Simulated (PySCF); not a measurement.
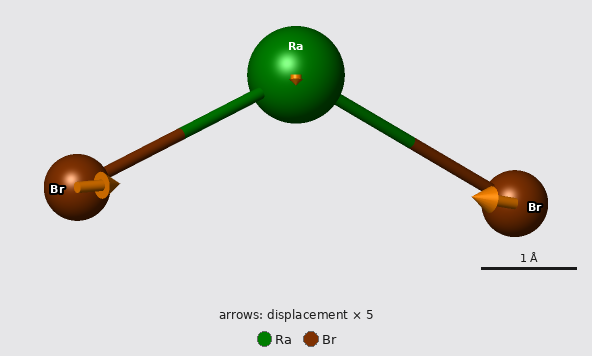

This is a relaxation of RaBr₂. The starting structure is drawn; orange arrows show the displacements, 5 times their true length. The two geometries are superimposed by the best rigid fit.

Style: ball-and-stick. Shown from a free direction.

Level of theory: RKS PBE0, Ra CRENBL with ECP78, Br def2-SVP; non-relativistic Hamiltonian with scalar-relativistic core potentials; density fitting (PySCF 2.14.0). (symmetry kept (C2v))

Atoms of which element are displaced furthest, and by how much?

Bromine: up to 0.11 Å, against 0.02 Å for radium.

Describe the change and its energy.

The largest moves after the best rigid fit, 0.11 Å, are those of Br atoms. Largest moves by element: Br 0.11 Å, Ra 0.02 Å. Among the contacts that change: Br–Ra 3.115 → 2.999 Å. The energy falls by 1.86 kcal/mol in 21 geometry steps. The largest force component goes from 0.6 to 0.0053 eV/Å.

Run time: the PySCF run behind this (3 atoms in its input) needed 2.8 min of wall time on 2 threads of Arm Neoverse V1. The host was shared, so the time is rough.
